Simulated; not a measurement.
# Ta2Ti: what a guessed cell relaxes into

The task: take a trial cell of Ta2Ti to zero force and stress.

Method: DFT PBE, scalar-relativistic, plane waves, PAW.

## Step 1: The system as given

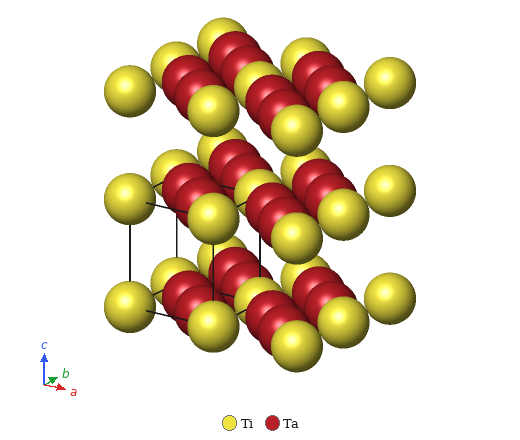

Start, viewed slightly off an axis; titanium yellow, tantalum red. 2×2×2 cells are drawn. Atoms on the faces are drawn again on the opposite ones.

Structure file:

```
Ti Ta
1.0
     4.18676    0.00000    0.00000
    -2.09338    3.62584    0.00000
     0.00000    0.00000    3.49157
Ti Ta
1 2
Direct
  0.00000 0.00000 0.00000
  0.33333 0.66667 0.00000
  0.66667 0.33333 0.00000
```

The cell is invented: random cell by space group and Wyckoff sites (P6/mmm, No. 191). The dimensions are guesses.

## Step 2: A first look at the guess

input.yaml reads:

```yaml
crystal:
  lattice:
    - [4.18675789, 0.0, 0.0]
    - [-2.09337894, 3.62583869, 0.0]
    - [0.0, 0.0, 3.49156658]
  atoms:
    - { symbol: Ti, position: [0.0, 0.0, 0.0] }
    - { symbol: Ta, position: [0.33333333, 0.66666667, 0.0] }
    - { symbol: Ta, position: [0.66666667, 0.33333333, 0.0] }
basis:
  ecutwfc: 420
kpoints:
  mp_grid: { grid: [6, 6, 6] }
hamiltonian:
  xc: pbe
scf:
  occupations: { method: gaussian, width: 0.1 }
  lower_state_search: "off"
output:
  forces: true
  stress: true
  eigenvalues: true
```

Launch:

```sh
> dft run input.yaml --threads 1 --pin off --max-ram 2560MiB --backend cpu --events-out ev --progress --plain --runs-dir out
```

Log (excerpt; [...] marks lines left out):

```text
Warning: RAYON_NUM_THREADS=1 ignored (pool sized by the plan → 1); use --threads N
[...]
Pseudopotentials: kind: paw
Pseudopotential: Ti, paw, valence charge 12, recommended cutoff 420 eV (normal), Ti.paw
Pseudopotential: Ta, paw, valence charge 13, recommended cutoff 420 eV (normal), Ta.paw
Functional definition: PBE
[...]
Crystal: 3 atoms, lattice volume = 53.004 Å³
Basis set: ecut = 420 eV, 1025 PW (Γ), exchange–correlation on 60×60×48 points (8 copies of the dense FFT grid, shifted against one another)
Bands: 23, of which v1, the nominal top of the filled ones, is band 19 counted from 1 (18 counted from 0)
Symmetry: 24 space group operations
Space group: P6/mmm (ITA 191), of the structure as read, at distance tolerance 3.8e-5 Å
[...]
SCF iter   7: F=-22357.294219 eV  HF=-22357.294219 eV  |F-HF|=1.39e-8  |Δ(HF+E_count)|=   2.62e-8  Δρ=4.82e-6  dr2=2.30e-8  ethr=2.63e-10  ⟨swp⟩=5.9  Hψ=2552  notcnv=0
[...]
SCF converged after 7 iterations
Free energy (F): -22357.294219 eV
[...]
E sigma→0 (E₀):  -22357.290524 eV
Entropy (-TS):   -0.007390 eV (-2.463 meV/atom)
Fermi energy:    17.398599 eV
[...]
--- Forces (eV/Å), atoms counted from 1 ---
  atom   1  Ti     0.00000000     0.00000000     0.00000000
  atom   2  Ta    -0.00000000    -0.00000000    -0.00000000
  atom   3  Ta     0.00000000     0.00000000     0.00000000
[...]
--- Stress (GPa, compression-positive) ---
       80.583588       0.000000       0.000000
        0.000000      80.583588       0.000000
        0.000000       0.000000     -19.135632
  P = ⅓ Tr σ = 47.3438 GPa (473.438 kbar)
--- Band table (eV; the first three rows and the last of 28) ---
[... band rows left out ...]
[...]
```

It took 2.1 s on 1 thread of Intel Xeon at 2.70GHz, shared host; peak memory 0.36 GiB.

The probe gives pressure 47.3 GPa, largest force 0.00 eV/Å, gap on this mesh none (metal). A guess like this is first relaxed loosely on the coarse mesh.

## Step 3: A loose first relaxation

Edit input.yaml of step 2 so:

```diff
@@ -22 +22,6 @@
   eigenvalues: true
+relax:
+  adjacent_minimum: "off"
+  f_tol: 0.04
+  max_steps: 70
+  cell: { stress_tol: 0.4 }
```

Launch:

```sh
> dft run input.yaml --threads 1 --pin off --max-ram 2560MiB --backend cpu --events-out ev --progress --plain --runs-dir out
```

Log:

```text
Warning: RAYON_NUM_THREADS=1 ignored (pool sized by the plan → 1); use --threads N
Engine: dft, x86_64-unknown-linux-gnu
[... 4 set-up lines as earlier in the session ...]
  parameter kappa = 0.804
  parameter beta = 0.06672455060314922
  exchange = pbe_x(kappa = kappa, mu = beta*pi^2/3)
  correlation = pbe_c(beta = beta)
Crystal: 3 atoms, lattice volume = 53.004 Å³
Basis set: ecut = 420 eV, 1025 PW (Γ), exchange–correlation on 60×60×48 points (8 copies of the dense FFT grid, shifted against one another)
Bands: 23, of which v1, the nominal top of the filled ones, is band 19 counted from 1 (18 counted from 0)
[... 2 set-up lines as earlier in the session ...]
k-points: 28 of 216
Non-local potential: Ti, projectors of the file, l = 0: 3, l = 1: 2, l = 2: 3, l = 3: 1
Non-local potential: Ta, projectors of the file, l = 0: 3, l = 1: 2, l = 2: 2, l = 3: 1
PAW form: soft (Blöchl's): semilocal exchange-correlation on the pseudo side does not see the compensation charge
PAW one-centre angular grid: Ti, 590 points (default); XC on 64 Gauss nodes
PAW one-centre angular grid: Ta, 590 points (default); XC on 64 Gauss nodes
Initial density: superposition of atomic densities (neutral atoms: chi_scale 0, normalization atom), corrected by the library's trained network
Initial wavefunctions: pseudopotential atomic-orbital guess
Functional: x = pbe(κ = 0.804, μ = 0.2195149727645171), c = pbe(β = 0.06672455060314922)
SCF iter   1: F=—  HF=-22357.334734 eV  |F-HF|=—  |Δ(HF+E_count)|=         —  Δρ=2.03e-2  dr2=3.82e-1  ethr=1.77e-3  ⟨swp⟩=4.4  Hψ=2789  notcnv=0
preconditioner: auto → Kerker (q_TF=auto, 2.581 Å⁻¹)  [metal: Δε(μ)=0.006 eV  Ē_g=4.075 eV  σ=0.100 eV  W_gap=0.03  n_scr=20 (ndim 8)  ℏωp=19.1 eV  f_vac=0.000  D(μ)=1.30/eV (n_scr^D=8)]
SCF iter   2: F=—  HF=-22357.302330 eV  |F-HF|=—  |Δ(HF+E_count)|=   3.24e-2  Δρ=9.29e-3  dr2=7.71e-2  ethr=1.00e-3  ⟨swp⟩=1.9  Hψ=941  notcnv=0  defer=1
SCF iter   3: F=—  HF=-22357.294184 eV  |F-HF|=—  |Δ(HF+E_count)|=   8.15e-3  Δρ=1.26e-3  dr2=9.05e-4  ethr=2.03e-4  ⟨swp⟩=2.0  Hψ=792  notcnv=0  defer=2
SCF iter   4: F=—  HF=-22357.294217 eV  |F-HF|=—  |Δ(HF+E_count)|=   3.25e-5  Δρ=3.78e-4  dr2=1.18e-4  ethr=2.38e-6  ⟨swp⟩=2.0  Hψ=817  notcnv=0  defer=2
SCF iter   5: F=—  HF=-22357.294210 eV  |F-HF|=—  |Δ(HF+E_count)|=   7.38e-6  Δρ=8.86e-5  dr2=7.21e-6  ethr=3.10e-7  ⟨swp⟩=2.0  Hψ=830  notcnv=0  defer=2
SCF iter   6: F=—  HF=-22357.294219 eV  |F-HF|=—  |Δ(HF+E_count)|=   9.20e-6  Δρ=1.92e-5  dr2=2.16e-7  ethr=1.90e-8  ⟨swp⟩=2.0  Hψ=816  notcnv=0  defer=2
SCF iter   7: F=-22357.294219 eV  HF=-22357.294219 eV  |F-HF|=1.38e-8  |Δ(HF+E_count)|=   2.57e-8  Δρ=4.81e-6  dr2=2.30e-8  ethr=2.63e-10  ⟨swp⟩=5.9  Hψ=2570  notcnv=0
SCF 1 converged in 7 iterations: F = -22357.294219 eV  dr2 = 2.30e-8
relax step   1: F+E_penalty+E_count = -22357.29421877 eV  Δ(F+E_penalty+E_count) = +0.000e0 eV  max|allowed force component| = 9.252e-17 eV/Å  Δτ_max = 0.0000 Å  P = +47.344 GPa  Ω = 53.004 Å³  (7 SCF iters, dr2 threshold 1.00e-7 eV, accepted)
Crystal: 3 atoms, lattice volume = 57.158 Å³
Basis set: ecut = 420 eV, 1133 PW (Γ), exchange–correlation on 60×60×48 points (8 copies of the dense FFT grid, shifted against one another)
Initial density: handed on by an earlier stage of this run
Initial wavefunctions: those handed on with the density
iter 1 solved again at ethr=7.52e-4 eV; its pass at ethr=3.10e-3 eV (dr2=2.86e-1 eV) is discarded
SCF iter   1: F=—  HF=-22359.426838 eV  |F-HF|=—  |Δ(HF+E_count)|=         —  Δρ=1.57e-2  dr2=2.85e-1  ethr=7.52e-4  ⟨swp⟩=1.0  Hψ=4174  notcnv=0
preconditioner: auto → Kerker (q_TF=auto, 2.549 Å⁻¹)  [metal: Δε(μ)=0.021 eV  Ē_g=3.706 eV  σ=0.100 eV  W_gap=0.12  n_scr=20 (ndim 8)  ℏωp=18.4 eV  f_vac=0.000  D(μ)=4.86/eV (n_scr^D=58)]
SCF iter   2: F=—  HF=-22359.382971 eV  |F-HF|=—  |Δ(HF+E_count)|=   4.39e-2  Δρ=8.10e-3  dr2=8.61e-2  ethr=7.50e-4  ⟨swp⟩=2.1  Hψ=738  notcnv=0
SCF iter   3: F=—  HF=-22359.359577 eV  |F-HF|=—  |Δ(HF+E_count)|=   2.34e-2  Δρ=1.94e-3  dr2=3.27e-3  ethr=2.27e-4  ⟨swp⟩=2.1  Hψ=844  notcnv=0
SCF iter   4: F=—  HF=-22359.358861 eV  |F-HF|=—  |Δ(HF+E_count)|=   7.16e-4  Δρ=5.20e-4  dr2=1.83e-4  ethr=8.60e-6  ⟨swp⟩=2.1  Hψ=846  notcnv=0
SCF iter   5: F=—  HF=-22359.358877 eV  |F-HF|=—  |Δ(HF+E_count)|=   1.62e-5  Δρ=1.13e-4  dr2=6.89e-6  ethr=4.82e-7  ⟨swp⟩=2.1  Hψ=825  notcnv=0
SCF iter   6: F=—  HF=-22359.358879 eV  |F-HF|=—  |Δ(HF+E_count)|=   1.83e-6  Δρ=2.48e-5  dr2=3.88e-7  ethr=1.81e-8  ⟨swp⟩=2.0  Hψ=834  notcnv=0
SCF iter   7: F=-22359.358879 eV  HF=-22359.358879 eV  |F-HF|=2.56e-9  |Δ(HF+E_count)|=   7.40e-8  Δρ=5.85e-6  dr2=2.42e-8  ethr=7.89e-10  ⟨swp⟩=5.4  Hψ=2657  notcnv=0
SCF 2 converged in 7 iterations: F = -22359.358879 eV  dr2 = 2.42e-8
relax step   2: F+E_penalty+E_count = -22359.35887914 eV  Δ(F+E_penalty+E_count) = -2.065e0 eV  max|allowed force component| = 7.401e-17 eV/Å  Δτ_max = 0.0000 Å  P = +22.192 GPa  Ω = 57.158 Å³  energy of the carried Pulay correction = -1.523e-3 eV  (7 SCF iters, dr2 threshold 3.00e-7 eV, accepted)
Crystal: 3 atoms, lattice volume = 58.373 Å³
Basis set: ecut = 420 eV, 1145 PW (Γ), exchange–correlation on 60×60×48 points (8 copies of the dense FFT grid, shifted against one another)
iter 1 solved again at ethr=3.96e-4 eV; its pass at ethr=3.10e-3 eV (dr2=1.50e-1 eV) is discarded
SCF iter   1: F=—  HF=-22360.591705 eV  |F-HF|=—  |Δ(HF+E_count)|=         —  Δρ=1.43e-2  dr2=1.51e-1  ethr=3.96e-4  ⟨swp⟩=1.0  Hψ=4267  notcnv=0
preconditioner: auto → Kerker (q_TF=auto, 2.540 Å⁻¹)  [metal: Δε(μ)=0.027 eV  Ē_g=3.458 eV  σ=0.100 eV  W_gap=0.15  n_scr=20 (ndim 8)  ℏωp=18.2 eV  f_vac=0.000  D(μ)=6.77/eV (n_scr^D=82)]
SCF iter   2: F=—  HF=-22360.567814 eV  |F-HF|=—  |Δ(HF+E_count)|=   2.39e-2  Δρ=7.16e-3  dr2=3.92e-2  ethr=3.96e-4  ⟨swp⟩=1.8  Hψ=687  notcnv=0
SCF iter   3: F=—  HF=-22360.558476 eV  |F-HF|=—  |Δ(HF+E_count)|=   9.34e-3  Δρ=1.49e-3  dr2=2.17e-3  ethr=1.03e-4  ⟨swp⟩=1.7  Hψ=718  notcnv=0
SCF iter   4: F=—  HF=-22360.557986 eV  |F-HF|=—  |Δ(HF+E_count)|=   4.90e-4  Δρ=4.40e-4  dr2=1.20e-4  ethr=5.70e-6  ⟨swp⟩=2.0  Hψ=800  notcnv=0
SCF iter   5: F=—  HF=-22360.557961 eV  |F-HF|=—  |Δ(HF+E_count)|=   2.58e-5  Δρ=9.03e-5  dr2=4.49e-6  ethr=3.15e-7  ⟨swp⟩=2.0  Hψ=885  notcnv=0
SCF iter   6: F=-22360.557960 eV  HF=-22360.557960 eV  |F-HF|=2.11e-9  |Δ(HF+E_count)|=   1.63e-7  Δρ=1.76e-5  dr2=1.57e-7  ethr=7.89e-10  ⟨swp⟩=5.3  Hψ=3547  notcnv=0
SCF 3 converged in 6 iterations: F = -22360.557960 eV  dr2 = 1.57e-7
relax step   3: F+E_penalty+E_count = -22360.55796046 eV  Δ(F+E_penalty+E_count) = -1.199e0 eV  max|allowed force component| = 3.392e-17 eV/Å  Δτ_max = 0.0000 Å  P = +10.697 GPa  Ω = 58.373 Å³  energy of the carried Pulay correction = -1.984e-3 eV  (6 SCF iters, dr2 threshold 3.00e-7 eV, accepted)
[... from here on, the SCF cycles and remarks between the steps are left out ...]
relax step   4: F+E_penalty+E_count = -22361.42232351 eV  Δ(F+E_penalty+E_count) = -8.644e-1 eV  max|allowed force component| = 9.252e-17 eV/Å  Δτ_max = 0.0000 Å  P = +4.773 GPa  Ω = 58.166 Å³  energy of the carried Pulay correction = -1.955e-3 eV  (6 SCF iters, dr2 threshold 3.00e-7 eV, accepted)
relax step   5: F+E_penalty+E_count = -22362.11973828 eV  Δ(F+E_penalty+E_count) = -6.974e-1 eV  max|allowed force component| = 8.327e-17 eV/Å  Δτ_max = 0.0000 Å  P = +2.575 GPa  Ω = 57.045 Å³  energy of the carried Pulay correction = -1.609e-3 eV  (6 SCF iters, dr2 threshold 3.00e-7 eV, accepted)
relax step   6: F+E_penalty+E_count = -22362.44649340 eV  Δ(F+E_penalty+E_count) = -3.268e-1 eV  max|allowed force component| = 3.585e-17 eV/Å  Δτ_max = 0.0000 Å  P = +4.500 GPa  Ω = 55.551 Å³  energy of the carried Pulay correction = -1.121e-3 eV  (6 SCF iters, dr2 threshold 3.00e-7 eV, accepted)
relax step   7: F+E_penalty+E_count = -22362.46893477 eV  Δ(F+E_penalty+E_count) = -2.244e-2 eV  max|allowed force component| = 9.098e-17 eV/Å  Δτ_max = 0.0000 Å  P = -2.492 GPa  Ω = 58.022 Å³  energy of the carried Pulay correction = -1.991e-3 eV  (6 SCF iters, dr2 threshold 3.00e-7 eV, accepted)
relax step   8: F+E_penalty+E_count = -22362.47701510 eV  Δ(F+E_penalty+E_count) = -8.080e-3 eV  max|allowed force component| = 5.397e-17 eV/Å  Δτ_max = 0.0000 Å  P = -0.029 GPa  Ω = 57.075 Å³  energy of the carried Pulay correction = -1.664e-3 eV  (6 SCF iters, dr2 threshold 3.00e-7 eV, accepted)
relax step   9: F+E_penalty+E_count = -22362.51001026 eV  Δ(F+E_penalty+E_count) = -3.300e-2 eV  max|allowed force component| = 3.932e-17 eV/Å  Δτ_max = 0.0000 Å  P = +0.812 GPa  Ω = 57.075 Å³  stress off target by 1.12e0 GPa  SCF on the basis re-selected at this cell (its energy is not comparable with the rows above)  (7 SCF iters)
relax step  10: F+E_penalty+E_count = -22362.51098676 eV  Δ(F+E_penalty+E_count) = -9.765e-4 eV  max|allowed force component| = 2.082e-17 eV/Å  Δτ_max = 0.0000 Å  P = +0.062 GPa  Ω = 57.370 Å³  energy of the carried Pulay correction = -7.285e-5 eV  (6 SCF iters, dr2 threshold 3.00e-7 eV, accepted)
iter 1 solved again at ethr=2.41e-8 eV; its pass at ethr=3.10e-3 eV (dr2=9.17e-6 eV) is discarded
SCF iter   1: F=—  HF=-22362.511076 eV  |F-HF|=—  |Δ(HF+E_count)|=         —  Δρ=7.38e-5  dr2=7.01e-8  ethr=2.41e-8  ⟨swp⟩=3.6  Hψ=4469  notcnv=0
preconditioner: auto → none  [metal: Δε(μ)=0.093 eV  Ē_g=3.333 eV  σ=0.100 eV  W_gap=0.42  n_scr=8 (ndim 8)  ℏωp=18.3 eV  f_vac=0.000  D(μ)=3.14/eV (n_scr^D=32)]
SCF iter   2: F=—  HF=-22362.511069 eV  |F-HF|=—  |Δ(HF+E_count)|=   6.63e-6  Δρ=3.69e-5  dr2=1.76e-8  ethr=1.84e-10  ⟨swp⟩=1.8  Hψ=829  notcnv=0
iter 3 did not close the SCF: its close was put off for the readings that it lacked (scf_convergence_deferred on its scf_iter line)
SCF iter   3: F=-22362.511071 eV  HF=-22362.511071 eV  |F-HF|=7.64e-10  |Δ(HF+E_count)|=   1.96e-6  Δρ=8.20e-7  dr2=9.78e-10  ethr=4.64e-11  ⟨swp⟩=1.0  Hψ=644  notcnv=0
iter 4 did not close the SCF: its close was put off for the readings that it lacked (scf_convergence_deferred on its scf_iter line)
SCF iter   4: F=-22362.511071 eV  HF=-22362.511071 eV  |F-HF|=3.64e-12  |Δ(HF+E_count)|=  8.37e-11  Δρ=2.23e-7  dr2=2.45e-11  ethr=2.57e-12  ⟨swp⟩=1.9  Hψ=764  notcnv=0
iter 5 did not close the SCF: its close was put off for the readings that it lacked (scf_convergence_deferred on its scf_iter line)
SCF iter   5: F=-22362.511071 eV  HF=-22362.511071 eV  |F-HF|=3.64e-12  |Δ(HF+E_count)|=  2.18e-11  Δρ=3.71e-8  dr2=4.47e-13  ethr=1.00e-12  ⟨swp⟩=1.0  Hψ=644  notcnv=0
iter 6 did not close the SCF: its close was put off for the readings that it lacked (scf_convergence_deferred on its scf_iter line)
SCF iter   6: F=-22362.511071 eV  HF=-22362.511071 eV  |F-HF|=3.64e-12  |Δ(HF+E_count)|=  3.64e-12  Δρ=1.11e-8  dr2=8.19e-14  ethr=1.00e-12  ⟨swp⟩=1.0  Hψ=644  notcnv=0
SCF iter   7: F=-22362.511071 eV  HF=-22362.511071 eV  |F-HF|=0.00e0  |Δ(HF+E_count)|=  1.09e-11  Δρ=3.41e-9  dr2=1.02e-14  ethr=1.00e-12  ⟨swp⟩=1.0  Hψ=1400  notcnv=0
SCF 11 converged in 7 iterations: F = -22362.511071 eV  dr2 = 1.02e-14
relax step  11: F+E_penalty+E_count = -22362.51107113 eV  Δ(F+E_penalty+E_count) = -8.437e-5 eV  max|allowed force component| = 1.388e-17 eV/Å  Δτ_max = 0.0000 Å  P = +0.061 GPa  Ω = 57.370 Å³  stress off target by 7.93e-2 GPa  SCF on the basis re-selected at this cell (its energy is not comparable with the rows above)  (7 SCF iters)
basis re-selected at this cell: Δ(F+E_penalty+E_count) = -8.437e-5 eV, ΔP = -0.001 GPa vs the last step (what re-selecting the basis moved, of the pressure what is left beyond the Pulay correction that the steps carried, after the strain that the cell walked since its last selection, with what the two solves' SCF thresholds leave and, on support functions, any second-order correction that the steps lacked; it is no measure of the basis error at this ecutwfc). This SCF's stress stands 7.93e-2 GPa from its target on what of the cell is left free (relax.cell.stress_tol is 4.00e-1 GPa) and its largest allowed force component is 1.39e-17 eV/Å (relax.f_tol is 4.00e-2 eV/Å): within both
SCF converged after 7 iterations
Free energy (F): -22362.511071 eV
Harris-Foulkes:  -22362.511071 eV  (|F-HF|=0.00e0)
Internal energy: -22362.495360 eV  (E = F + TS)
E sigma→0 (E₀):  -22362.503216 eV
Entropy (-TS):   -0.015711 eV (-5.237 meV/atom)
Fermi energy:    15.709749 eV
--- Per-component energies (eV) ---
  E_band       = -419.624133
  E_kinetic    = 1002.552577
  E_local      = -2109.094163  (includes V_loc(G=0)·N_el)
  E_nonlocal   = 39.546929
  E_hartree    = 786.179249
  E_xc         = -532.856384
  E_vxc        = -528.039984  (∫ρ·V_xc dr)
  E_paw        = -17841.089463  (= ΣΔE_a)
  E_vpaw       = -396.948420  (= ΣTr[D̂ρ^β])
  E_aug_tail   = 0.000429  (compensation charges beyond the density's cutoff)
  E_ewald      = -3707.734534
  E_smearing   = -0.015711  (= −TS)
  E_closure    = -0.000000  (closes the sum)
  Σ components = -22362.511071   (vs F -22362.511071, Δ=0.00e0)
--- Forces (eV/Å), atoms counted from 1 ---
  atom   1  Ti    -0.00000000     0.00000000     0.00000000
  atom   2  Ta     0.00000000     0.00000000    -0.00000000
  atom   3  Ta     0.00000000    -0.00000000     0.00000000
  max |Σ_I F_I| component: 1.39e-17 eV/Å
--- Stress (GPa, compression-positive) ---
        0.079293      -0.000000       0.000000
       -0.000000       0.079293       0.000000
        0.000000       0.000000       0.025860
  P = ⅓ Tr σ = 0.0615 GPa (0.615 kbar)
--- Band table (eV; the first three rows and the last of 28) ---
  k-point 0: bands = ["-51.7136", "-51.6290", "-41.0337", "-18.5583", "-18.5583", "-18.0889", "-18.0889", "-17.6500", "-17.5358", "-17.1729", "-17.1729", "-17.0550", "8.5159", "13.2201", "13.8200", "14.3010", "14.3010", "14.8706", "14.8706", "14.8778", "16.4622", "16.4622", "18.0306"]
  k-point 1: bands = ["-51.6923", "-51.6083", "-41.0140", "-18.5223", "-18.5223", "-18.0587", "-18.0587", "-17.9597", "-17.8276", "-17.2043", "-17.1569", "-17.1569", "9.2536", "13.9907", "14.3483", "14.3483", "14.6988", "14.6988", "15.4003", "15.8423", "16.6051", "16.6051", "17.4405"]
  k-point 2: bands = ["-51.6495", "-51.5667", "-40.9743", "-18.5427", "-18.4493", "-18.4493", "-18.3791", "-17.9978", "-17.9978", "-17.4956", "-17.1246", "-17.1246", "10.8760", "13.8835", "13.8835", "14.2660", "14.2660", "15.1424", "16.6641", "16.6641", "16.7126", "16.7126", "16.9541"]
  k-point 27: bands = ["-51.5870", "-51.5870", "-40.9551", "-18.7270", "-18.7270", "-18.4780", "-18.2008", "-18.2008", "-17.7909", "-17.6449", "-17.1516", "-17.1516", "12.2632", "12.9245", "12.9245", "13.9059", "13.9059", "13.9699", "17.2556", "17.2556", "17.5529", "17.6975", "17.6975"]
--- Relaxed structure (9 steps of the walk, 9 accepted, 2 SCFs on fresh bases) ---
  F+E_penalty+E_count = -22362.51107113 eV   max|allowed force component| = 1.388e-17 eV/Å   (the final SCF, on the basis selected at the relaxed cell)
  cell:  # Å, volume = 57.3698 Å³
    - [4.917516068548395, -3.390605939432378e-9, -3.1664441259791453e-18]
    - [-2.458758031337847, 4.2586938405763926, 1.5832220610988242e-18]
    - [-2.64067108287302e-18, 7.3098213459336516e-34, 2.739437029610014]
  atoms:
    - { symbol: Ti, position: [7.803027058977261e-35, 1.3002553096538095e-34, 4.08262159517282e-51] }
    - { symbol: Ta, position: [0.3333333333333333, 0.6666666666666667, -2.5297788077376535e-35] }
    - { symbol: Ta, position: [0.6666666666666667, 0.3333333333333333, 2.8888949165808538e-34] }
```

It took 26 s on 1 thread of Intel Xeon at 2.70GHz, shared host; peak memory 0.39 GiB.

Relaxation path:

| step | energy from step 1 (eV/cell) | largest force component (eV/Å) | pressure (GPa) | volume (Å³) |
| --- | --- | --- | --- | --- |
| 1 | 0.0000 | 0.0000 | 47.34 | 53.00 |
| 2 | -2.0647 | 0.0000 | 22.19 | 57.16 |
| 3 | -3.2637 | 0.0000 | 10.70 | 58.37 |
| 4 | -4.1281 | 0.0000 | 4.77 | 58.17 |
| 5 | -4.8255 | 0.0000 | 2.57 | 57.04 |
| 6 | -5.1523 | 0.0000 | 4.50 | 55.55 |
| 7 | -5.1747 | 0.0000 | -2.49 | 58.02 |
| 8 | -5.1828 | 0.0000 | -0.03 | 57.08 |
| 9 | -5.2158 | 0.0000 | 0.81 | 57.08 |
| 10 | -5.2168 | 0.0000 | 0.06 | 57.37 |
| 11 | -5.2169 | 0.0000 | 0.06 | 57.37 |

Step 1 is the start. Steps 9, 11 each repeat the geometry before them on a plane-wave basis chosen anew, so the energy can jump there without any move.

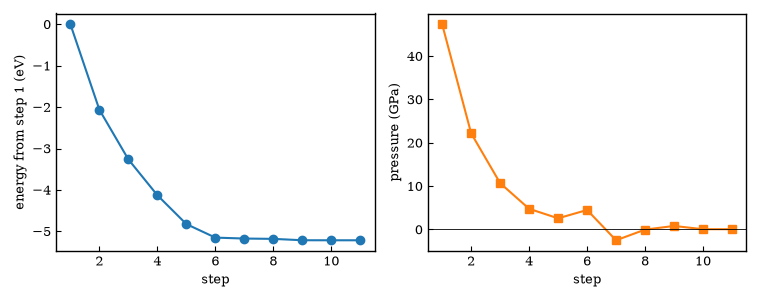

Energy and pressure along the relaxation.

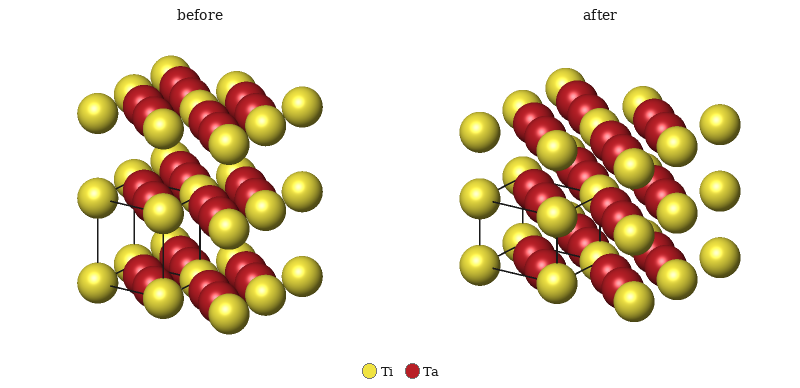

The structure before (left) and after (right) the relaxation, drawn at the same scale.

|  | before | after | change |
| --- | --- | --- | --- |
| a (Å) | 4.187 | 4.918 | +17.5 % |
| b (Å) | 4.187 | 4.918 | +17.5 % |
| c (Å) | 3.492 | 2.739 | -21.5 % |
| volume (Å³/atom) | 17.67 | 19.12 | +8.2 % |
| shortest distance (Å) | 2.417 | 2.739 | +13.3 % |
| space group (0.01 Å) | P6/mmm | P6/mmm | same |

The run keeps the 24 symmetry operations of the start, so it could not have lowered the symmetry.

(Part 1 of 2 ends here.)
